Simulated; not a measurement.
# Calculations on Si30BiC32

## 1. Relaxation

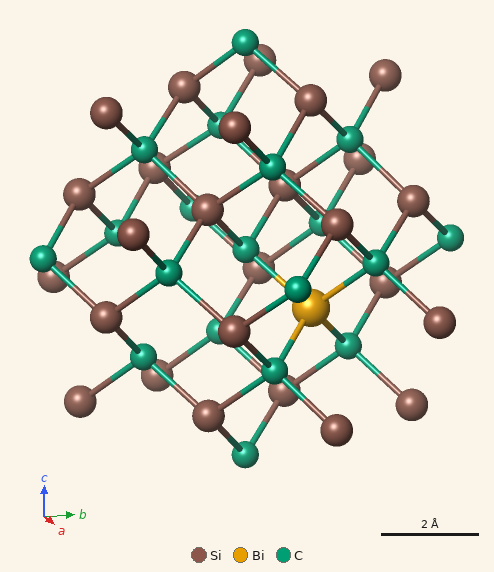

Starting structure of a defect cell of composition Si30BiC32 (cell charge −1). The picture is a ball-and-stick view of the atoms within 5.0 Å of the atom that moves most (axes of the cell of the calculation (origin shifted)), seen slightly off an axis.

Theory: DFT, PBEsol, PAW, plane waves.

Settings: plane-wave cutoff 420 eV; k-point mesh 1 × 1 × 1; mesh shifted by (0.25, 0.25, 0.25); no spin polarisation; atoms relaxed in a fixed cell; force threshold 0.03 eV/Å; at most 80 steps.

```xyz
63
Lattice="8.7137 0.0000 0.0000 0.0000 8.7137 0.0000 0.0000 0.0000 8.7137" Properties=species:S:1:pos:R:3 pbc="T T T"
Si    0.0033    8.6993    0.0329
Si    8.6665    8.7037    4.3586
Si    8.6928    4.3976    0.0053
Si    8.6819    4.3776    4.3250
Si    4.3973    8.6900    8.6988
Si    4.3194    8.7047    4.3605
Si    4.3333    4.3642    0.0166
Si    2.2161    2.2039    8.7031
Si    2.1902    6.5097    0.0133
Si    2.1645    6.5223    4.3490
Si    6.5352    2.1727    8.7002
Si    6.5099    2.1663    4.3852
Si    6.5488    6.5466    0.0110
Si    6.5141    6.5630    4.3501
Si    2.1517    8.7080    2.1539
Si    2.1732    8.6844    6.5409
Si    2.2119    4.3442    2.1765
Si    2.1728    4.3632    6.5086
Si    6.5378    8.7128    2.1194
Si    6.5374    0.0013    6.5486
Si    6.5382    4.3524    2.1896
Si    6.5165    4.3692    6.5345
Si    8.6835    2.1990    2.1636
Si    8.7030    2.1401    6.5609
Si    0.0188    6.5367    2.1590
Si    8.6806    6.5332    6.5207
Si    4.3440    2.1739    2.1716
Si    4.3202    2.1607    6.5257
Si    4.3382    6.5264    2.1828
Si    4.3728    6.5508    6.4985
Bi    4.3730    4.3593    4.3527
C     1.0888    1.0825    1.0889
C     1.1058    1.0660    5.4544
C     1.0747    5.4325    1.0835
C     1.1031    5.4411    5.4487
C     5.4370    1.1060    1.0981
C     5.3962    1.0552    5.4587
C     5.4724    5.4421    1.0867
C     5.4914    5.4588    5.4668
C     3.2340    3.2463    1.0793
C     3.2510    3.2548    5.4194
C     3.2545    7.6106    1.1220
C     3.2927    7.6223    5.4532
C     7.5806    3.2875    1.0882
C     7.6486    3.2366    5.4472
C     7.6254    7.6359    1.0786
C     7.6405    7.6434    5.4176
C     3.2678    1.0597    3.2641
C     3.2531    1.0837    7.6409
C     3.2514    5.4456    3.2723
C     3.2884    5.4715    7.6440
C     7.6223    1.1136    3.2447
C     7.6352    1.1259    7.6253
C     7.6366    5.4542    3.2544
C     7.6593    5.4478    7.6453
C     1.0625    3.2565    3.2667
C     1.0983    3.2709    7.6217
C     1.1000    7.6297    3.2603
C     1.1226    7.6470    7.6381
C     5.4311    3.3089    3.2816
C     5.4507    3.2611    7.5978
C     5.4570    7.6160    3.2552
C     5.4537    7.6074    7.6610
```

Question: Predict the outcome.

Answer: The energy falls by 5.628 eV per cell of the calculation in 5 geometry steps. The largest force component goes from 6.4 to 0.0097 eV/Å. C41 moves most: 0.38 Å along [−2 −2 3]. Largest moves by element: C 0.38 Å, Bi 0.19 Å, Si 0.11 Å. The lattice vectors keep their values. Near-neighbour distances that change, for instance: Bi31–C60 1.836 → 2.146 Å, Bi31–C39 1.924 → 2.204 Å, Bi31–C50 1.899 → 2.146 Å, Bi31–C41 1.902 → 2.099 Å. Bond angles that change, for instance: C41–Si28–C49 111.0° → 101.1°, Si27–C60–Bi31 110.4° → 101.1°, Si18–C41–Si28 109.0° → 118.2°. The run took 8.7 s on 1 × NVIDIA GB300 Max-Q with 8 threads of Arm Neoverse-V2, peak memory 1.8 GiB.

History of the run:

```json
{"step": "0", "E − E(0), meV/atom": "0.00", "largest force component, eV/Å": "6.3576"}
{"step": "1", "E − E(0), meV/atom": "-74.49", "largest force component, eV/Å": "1.9687"}
{"step": "2", "E − E(0), meV/atom": "-87.70", "largest force component, eV/Å": "0.4811"}
{"step": "3", "E − E(0), meV/atom": "-89.15", "largest force component, eV/Å": "0.3329"}
{"step": "4", "E − E(0), meV/atom": "-89.32", "largest force component, eV/Å": "0.0444"}
{"step": "5", "E − E(0), meV/atom": "-89.33", "largest force component, eV/Å": "0.0097"}
```

The end point in the same view:

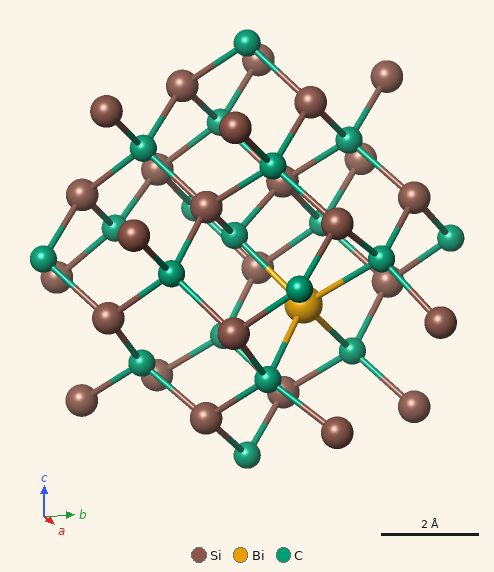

Limits of the set-up: the cell is charged, on a uniform background, and energies carry no finite-size correction.

## 2. Relaxation

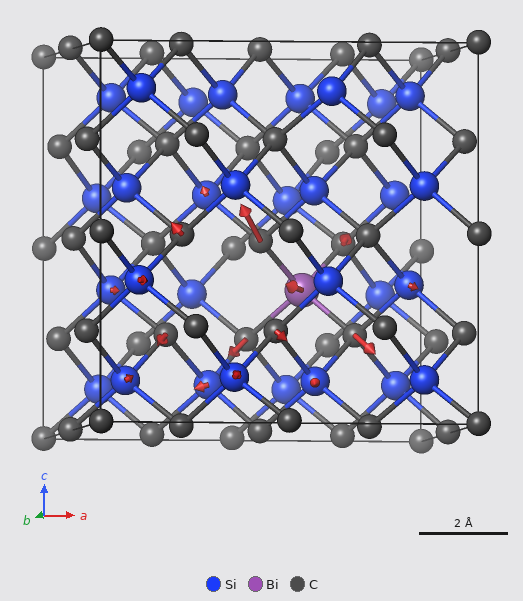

A relaxation of a defect cell of composition Si$_{30}$BiC$_{32}$ (cell charge −2). The starting structure is drawn; red arrows show the displacements, 3 times their true length.

Style: ball-and-stick. Shown: the cell of the calculation (origin shifted), from a free direction.

Computed with DFT, PBEsol, PAW, plane waves. (plane-wave cutoff 420 eV; k-point mesh 1 × 1 × 1; mesh shifted by (0.25, 0.25, 0.25); collinear spin; atoms relaxed in a fixed cell; force threshold 0.03 eV/Å; at most 80 steps)

Q: What did the optimiser do to the structure, and how much energy did it gain?

A: The atom that moves furthest is a C atom (0.38 Å along [−2 −2 3]). Largest moves by element: C 0.38 Å, Bi 0.21 Å, Si 0.12 Å. The cell stays as it was. Some distances before and after: Bi–C 1.836 → 2.147 Å, Bi–C 1.924 → 2.215 Å, Bi–C 1.899 → 2.147 Å, Bi–C 1.902 → 2.086 Å. Bond angles that change, for instance: Si–C–Bi 110.4° → 100.3°, Si–C–Si 109.0° → 118.8°, C–Si–C 111.0° → 101.3°. Over 6 geometry steps the energy falls by 5.955 eV per cell of the calculation. The largest force component goes from 6.3 to 0.0064 eV/Å. Cost: 8.9 s on 1 × NVIDIA GB300 Max-Q with 8 threads of Arm Neoverse-V2, peak memory 1.8 GiB.

Limits of the set-up: the cell is charged, on a uniform background, and energies carry no finite-size correction.

## 3. Defect

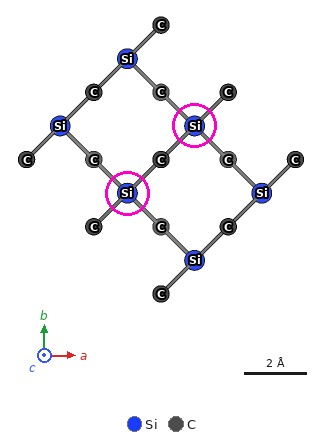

Perfect SiC. The picture is a ball-and-stick view of the atoms within 4.6 Å of one point, in a slice 4.2 Å thick across the line of sight, seen along the c axis.

Theory: DFT, PBEsol, PAW, plane waves. Set-up: plane-wave cutoff 420 eV; k-point mesh 1 × 1 × 1; mesh shifted by (0.25, 0.25, 0.25); no spin polarisation. Fermi-Dirac smearing of 0.01 eV. A uniform background neutralises the charged cell. The axes drawn are those of the host's conventional cell.

A silicon atom is replaced by bismuth and a silicon atom is taken out (a vacancy), the two sites 3.1 Å apart at the ringed places, in charge state +1. The supercell has 64 sites, and the atoms are relaxed at the host's cell.

How do the neighbours respond?

In the host the Si atom has 4 C at 1.89 Å; the Bi atom ends with 4 C at 2.14 to 2.20 Å. Around the empty Si site the host had 4 C at 1.89 Å; after relaxation the nearest atoms are 4 C at 1.82 to 2.11 Å. Of the host's atoms, a carbon atom moves furthest from its site, by 0.43 Å. The Bi atom itself moves 0.19 Å from where it was put.

The relaxed defect, seen from the same direction:

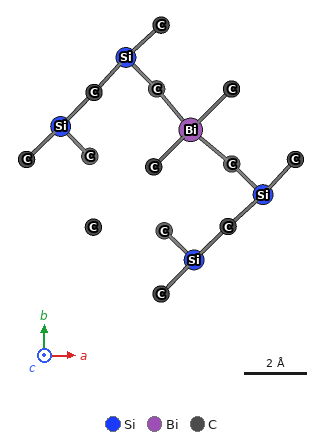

Limits of the set-up: the cell is charged, on a uniform background, and energies carry no finite-size correction.

## 4. Defect

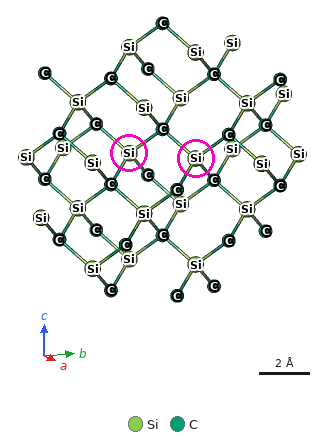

Perfect SiC. The picture is a ball-and-stick view of the atoms within 6.0 Å of one point, in a slice 5.0 Å thick across the line of sight, seen slightly off an axis.

Level of theory: DFT, PBEsol, PAW, plane waves. Settings: plane-wave cutoff 420 eV; k-point mesh 1 × 1 × 1; mesh shifted by (0.25, 0.25, 0.25); collinear spin. Fermi-Dirac smearing of 0.01 eV. The axes drawn are those of the host's conventional cell.

A silicon atom is replaced by bismuth and a silicon atom is taken out (a vacancy), the two sites 3.1 Å apart at the ringed places, in charge state 0. The supercell has 64 sites, and the atoms are relaxed at the host's cell.

**Predict the relaxed surroundings of the defect.**

In the host the Si atom has 4 C at 1.89 Å; the Bi atom ends with 4 C at 2.12 to 2.20 Å. Around the empty Si site the host had 4 C at 1.89 Å; after relaxation the nearest atoms are 4 C at 1.83 to 2.08 Å. Of the host's atoms, a carbon atom moves furthest from its site, by 0.39 Å. The Bi atom itself moves 0.17 Å from where it was put. The cell's net moment is 1.00 μB.

The relaxed defect, seen from the same direction:

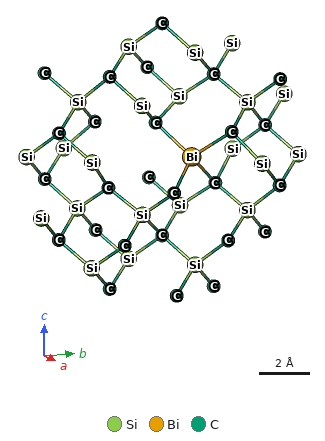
